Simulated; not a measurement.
**Quasiparticle gap of SnGe (honeycomb monolayer)**

How far does one-shot GW move the PBEsol gap of SnGe (honeycomb monolayer)?

Program: an electronic-structure code. Level of theory: PBEsol, then G0W0 on it, plane waves, PAW. Results are calculated unless marked as measured.

## Step 1: The structure

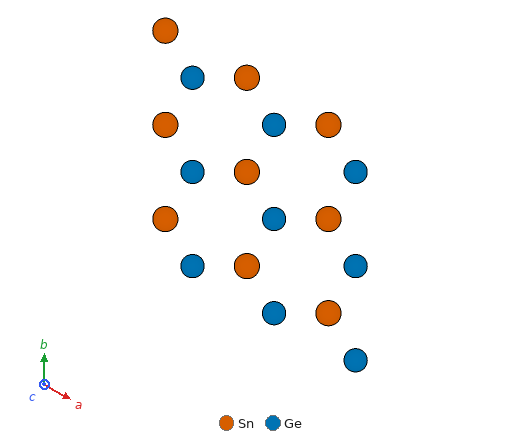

The cell as given, from above (tin orange, germanium blue). 3×3×1 cells are drawn.

The cell holds 2 atoms: 1 Sn and 1 Ge. Cell: a = 4.302 Å, b = 4.302 Å, c = 24.700 Å, α = 90.0°, β = 90.0°, γ = 120.0°. Vacuum lies along c.

The structure was relaxed with PBEsol. The runs that relaxed it are not among those shown. The Coulomb interaction is cut off across the vacuum.

## Step 2: The PBEsol band structure

The cheap functional maps the bands first; the places of the edges decide which points the dearer methods must see.

This step: DFT, PBEsol, plane waves, PAW; PAW set soft_1.

Input file input.yaml:

```yaml
crystal:
  lattice:
    - [4.3015682182, 0.0, 0.0]
    - [-2.1507841091, 3.725267353, 0.0]
    - [0.0, 0.0, 24.7]
  atoms:
    - { symbol: Sn, position: [0.3333333333, 0.6666666667, 0.484847451] }
    - { symbol: Ge, position: [0.6666666667, 0.3333333333, 0.515152549] }
  periodic: [true, true, false]
kpoints:
  mp_grid: { grid: [6, 6, 1] }
  band_path:
    path:
      - [0, 0, 0]
      - [0.5, 0, 0]
      - [0.3333333333333, 0.3333333333333, 0]
      - [0, 0, 0]
    npoints: 10
hamiltonian:
  xc: pbesol
  pseudopotentials: { kind: paw, paw: { folder: soft_1 }, xc_functional: pbe }
scf:
  occupations: { method: fermi_dirac, width: 0.02 }
  n_extra_bands: 4
output:
  eigenvalues: true
  write_density: true
  write_potential: true
  elf: true
  volumetric_format: npy
```

Command:

```console
$ dft run input.yaml --threads 8 --pin off --max-ram 17510MiB --backend cpu --events-out ev --progress --plain --runs-dir out
```

Numbers of over 12 decimals in the logs are rounded to 6 here.

The log of the run:

```text
scf.n_extra_bands = 4 over 14 filled bands (N_el = 28.0): the run solves 18 bands
Engine: dft, aarch64-unknown-linux-gnu
Pseudopotentials: kind: paw
Pseudopotential: Sn, paw, valence charge 14, recommended cutoff 420 eV (normal), soft_1/Sn.paw
Pseudopotential: Ge, paw, valence charge 14, recommended cutoff 420 eV (normal), soft_1/Ge.paw
Functional definition: PBEsol
  exchange = pbesol_x
  correlation = pbesol_c
Crystal: 2 atoms, lattice volume = 395.805 Å³
Basis set: ecut = 420 eV, 7673 PW (Γ)
Bands: 18, of which v1, the nominal top of the filled ones, is band 14 counted from 1 (13 counted from 0)
Symmetry: 6 space group operations
Space group: P3m1 (ITA 156), of the structure as read, at distance tolerance 7.3e-5 Å
k-points: 7 of 36 (time reversal used)
Non-local potential: Sn, projectors of the file, l = 0: 2, l = 1: 2, l = 2: 2, l = 3: 1
Non-local potential: Ge, projectors of the file, l = 0: 2, l = 1: 2, l = 2: 3, l = 3: 1
PAW form: soft (Blöchl's): semilocal exchange-correlation on the pseudo side does not see the compensation charge
PAW frozen core: Sn, regenerated for the run's functional, and the local potential with it (the file was generated under x = pbe(κ = 0.804, μ = 0.219515), c = pbe(β = 0.066725))
PAW frozen core: Ge, regenerated for the run's functional, and the local potential with it (the file was generated under x = pbe(κ = 0.804, μ = 0.219515), c = pbe(β = 0.066725))
PAW one-centre angular grid: Sn, 590 points (default); XC on 64 Gauss nodes
PAW one-centre angular grid: Ge, 590 points (default); XC on 64 Gauss nodes
Initial density: superposition of atomic densities (neutral atoms: chi_scale 0, normalization atom)
Initial wavefunctions: pseudopotential atomic-orbital guess
Functional: x = pbesol(κ = 0.804, μ = 0.123457), c = pbesol(β = 0.046)
iter 1 solved again at ethr=2.79e-3 eV; its pass at ethr=3.10e-3 eV (dr2=7.80e-1 eV) is discarded
SCF iter   1: F=—  HF=-10202.365885 eV  |F-HF|=—  |Δ(HF+E_count)|=         —  Δρ=1.06e-2  dr2=7.92e-1  ethr=2.79e-3  ⟨swp⟩=1.0  Hψ=1117  notcnv=0
preconditioner: auto → Resta (q_TF=auto, 1.755 Å⁻¹)  ε∞=1.4  [insulator: Δε(μ)=0.354 eV  Ē_g=8.114 eV  σ=0.020 eV  W_gap=1.00  n_scr=30 (ndim 8)  ℏωp=5.3 eV  f_vac=0.777  D(μ)=0.00/eV (n_scr^D=0)  ε∞_Penn≈1.4  vacuum switching on, ρ_ref=4.8e-3 e/Å³]
SCF iter   2: F=—  HF=-10202.211219 eV  |F-HF|=—  |Δ(HF+E_count)|=   1.55e-1  Δρ=5.62e-3  dr2=3.74e-1  ethr=2.79e-3  ⟨swp⟩=4.1  Hψ=282  notcnv=0
preconditioner: auto → LDOS  [metal: Δε(μ)=0.022 eV  Ē_g=7.881 eV  σ=0.020 eV  W_gap=0.27  n_scr=30 (ndim 8)  ℏωp=5.3 eV  f_vac=0.783  D(μ)=2.58/eV (n_scr^D=8)  β→1.0]
SCF iter   3: F=—  HF=-10202.149654 eV  |F-HF|=—  |Δ(HF+E_count)|=   6.16e-2  Δρ=1.87e-3  dr2=3.51e-2  ethr=1.34e-3  ⟨swp⟩=3.0  Hψ=211  notcnv=0
SCF iter   4: F=—  HF=-10202.149204 eV  |F-HF|=—  |Δ(HF+E_count)|=   4.50e-4  Δρ=4.75e-4  dr2=7.97e-4  ethr=1.25e-4  ⟨swp⟩=5.0  Hψ=309  notcnv=0
SCF iter   5: F=—  HF=-10202.149298 eV  |F-HF|=—  |Δ(HF+E_count)|=   9.43e-5  Δρ=2.36e-4  dr2=2.02e-4  ethr=2.85e-6  ⟨swp⟩=3.1  Hψ=310  notcnv=0
SCF iter   6: F=—  HF=-10202.149163 eV  |F-HF|=—  |Δ(HF+E_count)|=   1.35e-4  Δρ=9.17e-5  dr2=3.91e-5  ethr=7.21e-7  ⟨swp⟩=2.6  Hψ=259  notcnv=0
SCF iter   7: F=—  HF=-10202.149104 eV  |F-HF|=—  |Δ(HF+E_count)|=   5.95e-5  Δρ=1.89e-5  dr2=2.28e-6  ethr=1.40e-7  ⟨swp⟩=2.6  Hψ=247  notcnv=0
SCF iter   8: F=—  HF=-10202.149104 eV  |F-HF|=—  |Δ(HF+E_count)|=   1.16e-7  Δρ=4.86e-6  dr2=1.75e-7  ethr=8.15e-9  ⟨swp⟩=2.7  Hψ=248  notcnv=0
SCF iter   9: F=-10202.149104 eV  HF=-10202.149104 eV  |F-HF|=1.21e-9  |Δ(HF+E_count)|=   4.45e-8  Δρ=9.46e-7  dr2=4.81e-9  ethr=3.57e-10  ⟨swp⟩=7.4  Hψ=515  notcnv=0
SCF 1 converged in 9 iterations: F = -10202.149104 eV  dr2 = 4.81e-9
  greatest PAW one-centre occupation: 0.998 electrons in one spin orbital (limit 2), on the Ge atom at site 1 (counted from 0), in its partial waves of l = 2
NSCF: frozen V_eff on 31 k-points
WARN: The output density's exchange-correlation potential varies sharply where the density is thin. Do not read a vacuum level from v_tot or v_xc, or from such a field of the output density. On a cell that repeats whose density bears no net charge and no dipole along the vacuum's axis use v_es (v_loc + v_h of the components); under efield.dipole_correction with no amplitude use v_es + v_field, which holds any externa [...]
SCF converged after 9 iterations
Free energy (F): -10202.149104 eV
Harris-Foulkes:  -10202.149104 eV  (|F-HF|=1.21e-9)
Internal energy: -10202.148919 eV  (E = F + TS)
E sigma→0 (E₀):  -10202.149011 eV
Entropy (-TS):   -0.000185 eV (-0.093 meV/atom)
Fermi energy:    -4.402130 eV
--- Per-component energies (eV) ---
  E_band       = -614.131461
  E_kinetic    = 259.474601
  E_local      = -27592.190780  (includes V_loc(G=0)·N_el)
  E_nonlocal   = 364.310827
  E_hartree    = 13554.445163
  E_xc         = -194.388648
  E_vxc        = -143.527960  (∫ρ·V_xc dr)
  E_paw        = -6265.946302  (= ΣΔE_a)
  E_vpaw       = -611.086609  (= ΣTr[D̂ρ^β])
  E_aug_tail   = 0.000309  (compensation charges beyond the density's cutoff)
  E_ewald      = 9670.943134
  E_core_change = 1.202777  (= ΣΔE_core)
  E_smearing   = -0.000185  (= −TS)
  E_closure    = 0.000000  (closes the sum)
  Σ components = -10202.149104   (vs F -10202.149104, Δ=0.00e0)
--- Band table (eV; the first three rows and the last of 7) ---
  k-point 0: bands = [... 10 lower, -14.8112, -7.7138, -4.7078, -4.7078, -4.0230, -2.1571, -0.7435, -0.7435]
  k-point 1: bands = [... 10 lower, -14.5394, -8.1461, -6.2083, -5.1978, -2.6422, -2.1067, -0.6544, 0.0925]
  k-point 2: bands = [... 10 lower, -13.7690, -9.9229, -6.0210, -5.8827, -3.1609, -2.4539, 0.0001, 0.9666]
  k-point 6: bands = [... 10 lower, -12.4489, -11.5683, -7.7224, -4.5012, -4.3030, -0.3598, 1.1202, 1.1802]
```

It took 2.4 s on 8 threads of Arm Neoverse V2, shared host; peak memory 0.64 GiB.

Reading the cycles: dr2 is the Hartree energy of the density residual (eV), the measure of convergence; HF is the Harris–Foulkes estimate of the energy, which meets the free energy F at convergence.

This step gave:

```yaml
filled_bands: 14
gap: 0.1982 eV
valence_top_at: K
conduction_bottom_at: K
least_direct_gap: 0.1982 eV
cell_height: 24.7 Å
thickness_between_outer_atoms: 0.7485 Å
ionisation_potential_top_face: 4.649 eV
electron_affinity_top_face: 4.451 eV
```

The gap is direct, at (0.333, 0.333, 0.000).

Electronic bands along the path, in eV, zero at the top of the highest nominally filled band:

| point | band 11 | band 12 | band 13 | band 14 | band 15 | band 16 | band 17 | band 18 |
| --- | --- | --- | --- | --- | --- | --- | --- | --- |
| Γ | -10.31 | -3.21 | -0.21 | -0.21 | 0.48 | 2.34 | 3.76 | 3.76 |
| M | -8.53 | -6.63 | -1.65 | -0.99 | 0.75 | 1.67 | 5.13 | 6.05 |
| K | -7.95 | -7.07 | -3.22 | 0.00 | 0.20 | 4.14 | 5.62 | 5.68 |
| Γ | -10.31 | -3.21 | -0.21 | -0.21 | 0.48 | 2.34 | 3.76 | 3.76 |

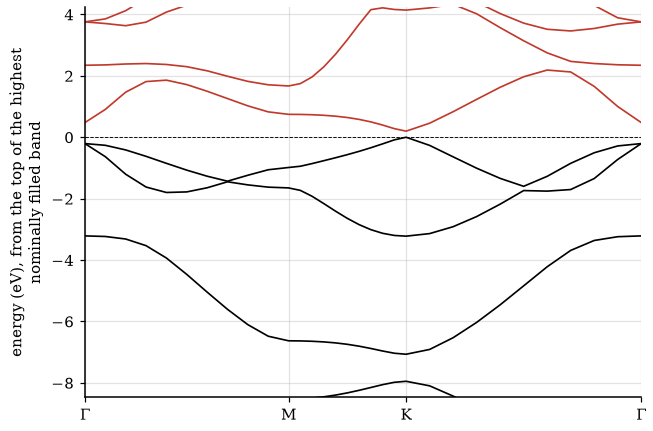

Electronic bands along the path; lines of filled and empty bands in two colours.

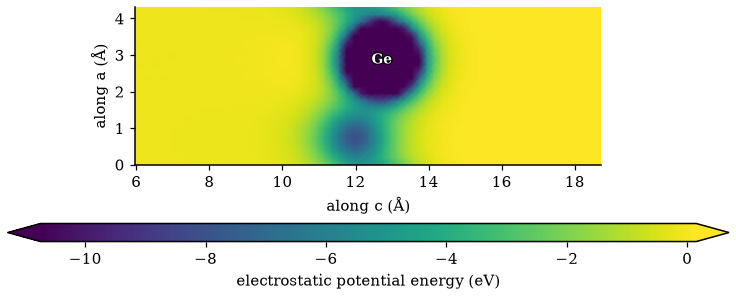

Electrostatic potential energy in the ca plane at fractional y = 0.333, with atoms of Ge within 0.2 Å of it. With pseudopotentials it is smooth inside the atoms' cores, unlike the true potential. The far vacuum is left out of the map.

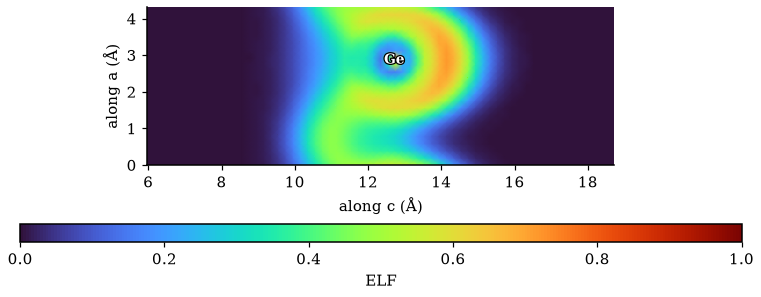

ELF in the ca plane at fractional y = 0.333, with atoms of Ge within 0.2 Å of it. It is the smooth field of the valence electrons, not physical close to the nuclei. The far vacuum is left out of the map.

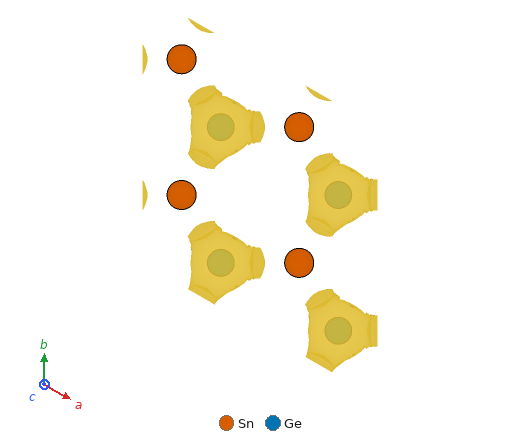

Surface of ELF = 0.64. 2×2×1 cells are drawn.

## Step 3: G0W0 on the 6×6×1 mesh

Now the one-shot GW correction: screening in the RPA, then the self-energy of the levels asked for. This step takes PAW set soft_1 files.

This step: G0W0 on PBEsol, plane waves, PAW; PAW set soft_1.

input.yaml, the sections that differ from step 2:

```yaml
kpoints:
  mp_grid: { grid: [6, 6, 1] }
scf:
  occupations: { method: fixed }
  convergence: { dr2_threshold: 1.0e-10 }
gw:
  n_empty_bands: 767
  ecut_chi: 90.0
  qp_bands: [v2, c2]
  qp_kpoints: band_edges
  screening: { model: contour_deformation }
# crystal, hamiltonian: as in step 2
# output: removed
```

The log of the run:

```text
[...]
Crystal: 2 atoms, lattice volume = 395.805 Å³
Basis set: ecut = 420 eV, 7673 PW (Γ)
Bands: 18, of which v1, the nominal top of the filled ones, is band 14 counted from 1 (13 counted from 0)
Symmetry: 6 space group operations
[...]
k-points: 7 of 36 (time reversal used)
[...]
SCF iter  10: F=-10202.149072 eV  HF=-10202.149072 eV  |F-HF|=1.09e-11  |Δ(HF+E_count)|=  3.91e-10  Δρ=1.33e-7  dr2=7.79e-11  ethr=1.00e-12  ⟨swp⟩=14.9  Hψ=808  notcnv=0
SCF 1 converged in 10 iterations: F = -10202.149072 eV  dr2 = 7.79e-11
[...]
NSCF: frozen V_eff on 7 k-points
G₀W₀ screening: q 1/7
[... further progress lines ...]
SCF converged after 10 iterations
Free energy (F): -10202.149072 eV
[...]
Internal energy: -10202.149072 eV  (E = F + TS)
E sigma→0 (E₀):  -10202.149072 eV
Fermi energy:    -4.500768 eV
[...]
--- Band table (eV; the first three rows and the last of 7) ---
  k-point 0: bands = [... 10 lower, -14.8111, -7.7137, -4.7076, -4.7076, -4.0229, -2.1570, -0.7434, -0.7434]
  k-point 1: bands = [... 10 lower, -14.5392, -8.1460, -6.2082, -5.1977, -2.6420, -2.1066, -0.6543, 0.0922]
  k-point 2: bands = [... 10 lower, -13.7688, -9.9228, -6.0208, -5.8825, -3.1608, -2.4537, 0.0000, 0.9665]
  k-point 6: bands = [... 10 lower, -12.4485, -11.5684, -7.7222, -4.5008, -4.3032, -0.3598, 1.1204, 1.1802]
--- G₀W₀: contour deformation, 8 samples at zero and on the imaginary axis and 2 off it, 36 q-points, 767 empty bands' worth ---
  eigenvalues of the whole cell's RPA ε∞ on this k-mesh (on a slab, of 1 + 4πα/V) = 1.1315, 144.6163, 144.6163; static W/v taken at q = 0 is 0.146685
  bands read: the sum over 781 bands ends inside a degenerate multiplet in 1 slot, whose members it reads at an even weight; the widest, k=0: bands 781 to 782 (counted from 1) at 1/2 each
  gw.qp_kpoints: band_edges: 6 of 7 stored k-points solved, in 1 pass; an edge of the gap read off the rows below is read off those points alone
    valence top: of the k-points left out ik 4 came nearest to being solved in a further pass, in band 14 (counted from 1, as in the quasiparticle table): it holds the edge there only if its correction is more favourable than any solved in that band by at least 1.597 eV; those differ by 0.050 eV
    conduction bottom: of the k-points left out ik 4 came nearest to being solved in a further pass, in band 15 (counted from 1, as in the quasiparticle table): it holds the edge there only if its correction is more favourable than any solved in that band by at least 1.771 eV; those differ by 0.229 eV
  `?` marks the rows in doubt; gw_qp.tsv's column doubts and the gw_qp event give each row's grounds
    ik  band        ε_KS         Σx   Σc(E_QP)       V_xc       Z   E_QP_lin       E_QP  E_QP is
     0    13     -4.7076   -14.8337     0.9173   -13.7427  0.5825    -4.8934    -4.8814  root ?
     0    14     -4.7076   -14.8337     0.9173   -13.7427  0.5825    -4.8934    -4.8814  root ?
     0    15     -4.0229    -9.8812    -3.4103   -13.4357  0.5932    -3.8716    -3.8787  root ?
     0    16     -2.1570    -4.1987    -3.3773    -7.4090  0.5475    -2.3145    -2.3240  root ?
     1    13     -6.2082   -12.7006     1.5288   -11.0147  0.5467    -6.3754    -6.3653  root ?
     1    14     -5.1977   -14.6008     1.1080   -13.3189  0.5710    -5.3842    -5.3716  root ?
     1    15     -2.6420    -8.8210    -3.7319   -12.6306  0.5851    -2.5628    -2.5643  root ?
     1    16     -2.1066    -5.3620    -3.6948    -8.9210  0.5444    -2.2375    -2.2424  root ?
     2    13     -6.0208   -11.9678     1.4015   -10.4465  0.5003    -6.1462    -6.1407  root ?
     2    14     -5.8825   -14.5259     1.4729   -12.8817  0.5500    -6.0660    -6.0539  root ?
     2    15     -3.1608    -7.8043    -3.5297   -11.3311  0.5567    -3.1637    -3.1637  root ?
     2    16     -2.4537    -6.8879    -3.9001   -10.7532  0.5829    -2.4880    -2.4885  root ?
     3    13     -6.1510   -14.5233     1.6197   -12.7340  0.5439    -6.3329    -6.3206  root ?
     3    14     -5.4863   -11.9320     0.7952   -11.0129  0.5467    -5.6157    -5.6102  root ?
     3    15     -3.7551    -7.4635    -3.0286   -10.4180  0.5609    -3.8273    -3.8292  root ?
     3    16     -2.8309    -7.3736    -3.7210   -11.1284  0.5812    -2.7971    -2.7972  root ?
     5    13     -7.0400   -14.0129     1.9856   -11.8876  0.5411    -7.1857    -7.1797  root ?
     5    14     -5.3255   -11.5068     0.6961   -10.6730  0.5425    -5.4704    -5.4632  root ?
     5    15     -3.5536    -7.8652    -3.1069   -10.9030  0.5482    -3.6206    -3.6226  root ?
     5    16     -1.2971    -7.6817    -4.2424   -11.9676  0.5799    -1.2533    -1.2536  root ?
     6    13     -7.7222   -13.8866     2.4474   -11.3481  0.4784    -7.8159    -7.8134  root ?
     6    14     -4.5008   -11.0925    -0.0472   -11.0152  0.5612    -4.6305    -4.6253  root ?
     6    15     -4.3032    -8.3448    -2.4864   -10.7467  0.5675    -4.3855    -4.3877  root ?
     6    16     -0.3598    -3.9166    -3.7486    -7.5417  0.5970    -0.4781    -0.4833  root ?
```

Elapsed: 6.4 min, on 8 threads; peak memory 14 GiB; 50 min of CPU time.

This step gave:

| Quantity | Value |
| --- | --- |
| bands summed | 781 |
| plane waves in the screening matrix | 777 |
| q-points in the mesh | 36 |
| G0W0 gap on the mesh | 0.2376 eV |
| k of the valence top | 0.3333, 0.3333, 0 |
| k of the conduction bottom | 0.3333, 0.3333, 0 |
| starting gap on the mesh | 0.1975 eV |
| Z at the valence top | 0.5612 |
| Z at the conduction bottom | 0.5675 |
| least direct G0W0 gap on the computed points | 0.2376 eV |

The gap on the mesh goes from 0.20 eV to 0.24 eV, a correction of +0.04 eV. The program marks an edge row as in doubt. Between the two edge states, bare exchange in place of the xc potential would open the gap by 2.48 eV, and correlation takes back 2.44 eV.

(Continued in part 2 of 2.)

[Paths, hosts, dates, memory and timing lines, banners, echoed tables and standing remarks are left out of the program output.]

[Logs are printed without paths, hosts, clocks, repeated set-up lines and the standing remarks that a program may print on its own settings, such as how far it seeks lower states.]

[Runs of the session that timed out or met a known fault of the program may be left out.]

[Cells called generated may have been cut or substituted from an entry of the Crystallography Open Database or the Materials Project.]

[Hosts, paths, dates, database ids (printed as entryN), source tags and the programs' standing remarks are cut or masked in the printed files.]
